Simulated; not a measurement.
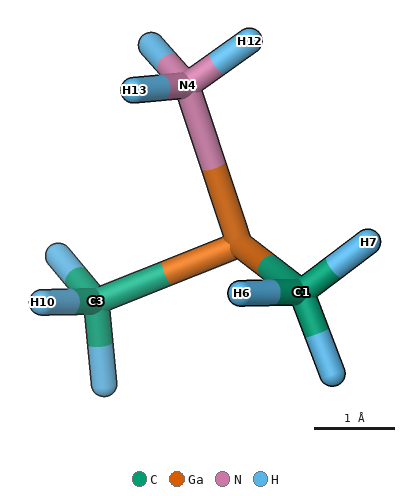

Fig. 1: The input geometry (stick view, seen at a tilt; atoms are numbered from 1 in the order of the input). Sticks mark near contacts.

# Run report: C2H9GaN, single-point calculation

System: C2H9GaN, multiplicity 2.
Method: wB97M-V/def2-SVP, UKS.

The geometry was optimised with PBE0/def2-SVP.

**Input**
```yaml
crystal:
  periodic: [false, false, false]
  atoms:
    - symbol: C
      position_ang: [-0.730311, 0.763810, -1.787423]
    - symbol: Ga
      position_ang: [0.158629, -0.190289, -0.258423]
    - symbol: C
      position_ang: [2.034120, 0.358952, 0.209772]
    - symbol: N
      position_ang: [-0.870393, 0.876651, 1.382132]
    - symbol: H
      position_ang: [-0.334689, 0.384260, -2.743324]
    - symbol: H
      position_ang: [-0.524879, 1.848930, -1.754097]
    - symbol: H
      position_ang: [-1.821778, 0.616025, -1.806753]
    - symbol: H
      position_ang: [2.346866, 0.005955, 1.205311]
    - symbol: H
      position_ang: [2.740034, -0.066475, -0.521676]
    - symbol: H
      position_ang: [2.148194, 1.457441, 0.176480]
    - symbol: H
      position_ang: [-0.556409, 0.541905, 2.292548]
    - symbol: H
      position_ang: [-1.879522, 0.739321, 1.334118]
    - symbol: H
      position_ang: [-0.692803, 1.881903, 1.344063]
basis:
  gaussian: {orbitals: def2-SVP}
magnetization: {spin_polarized: true, initial_magnetization: 1}
hamiltonian: {xc: {name: wB97M-V}}
```

Command:
```bash
dft run run.yaml --threads 8 --pin off --max-ram 17400MiB --events-out events.jsonl --progress --plain --runs-dir runs
```

**Output**
```
Functional definition: wB97M-V
  name "wB97M-V"
  parameter omega = 0.3/bohr
  parameter cx = 0.15
  parameter cx01 = 1.007
  parameter cx10 = 0.259
  parameter css00 = 0.443
  parameter css04 = -1.437
  parameter css10 = -4.535
  parameter css20 = -3.390
  parameter css43 = 4.278
  parameter cos00 = 1.000
  parameter cos10 = 1.358
  parameter cos20 = 2.924
  parameter cos21 = -8.812
  parameter cos60 = -1.390
  parameter cos61 = 9.142
  parameter b = 6.0
  parameter c = 0.01
  gx(w, u) = 1 - cx + cx01*u + cx10*w
  gss(w, u) = css00 + css04*u^4 + css10*w + css20*w^2 + css43*w^4*u^3
  gos(w, u) = cos00 + cos10*w + (cos20 + cos21*u)*w^2 + (cos60 + cos61*u)*w^6
  exchange = spin_sum(e_x_unif_sr(omega)*gx(b97_w, b97_u_x)) + cx*exact_x_sr(omega) + exact_x_lr(omega)
  correlation = spin_sum(e_c_pw_mod_same_spin*gss(b97_w, b97_u_same))
      + integral(e_c_pw_mod_opposite_spin*gos(b97_w_opposite, b97_u_opposite)) + vv10(b, c)
1227 factors; integrals over basis functions are off by at most 1.3e-3 eV
351 factors; integrals over basis functions are off by at most 7.9e-6 eV
mean field evaluation 1: about -56065.9017 eV, gradient 4.1e1 eV
mean field evaluation 2: about -56068.5838 eV, gradient 3.4e1 eV
mean field evaluation 4: about -56073.6580 eV, gradient 1.6e0 eV
mean field evaluation 8: about -56073.7806 eV, gradient 1.4e-1 eV
mean field evaluation 16: about -56073.7811 eV, gradient 7.1e-4 eV
mean field -56073.78111497 eV, -2060.6734478013 hartree, gradient 4.4e-5 eV, S^2 0.751107; 0 other end points of the search recorded, 0 dependent functions left out
reference -56073.78116110 eV, -2060.6734494965 hartree; 30, 29 occupied and 89, 90 virtual orbitals, 1227 factors
Total energy: -56073.78116110 eV, -2060.6734494965 hartree
```

**Results in brief**

- outcome: converged
- total energy: −2060.673449 hartree
- basis functions: 119
- ⟨S²⟩: 0.751
- SCF solution under orbital rotations: stable
- hardware: 8 threads of Arm Neoverse V1, 24 GiB of memory available, shared host
- wall time: 5.4 s (CPU time 40 s)
- peak memory: 0.66 GiB
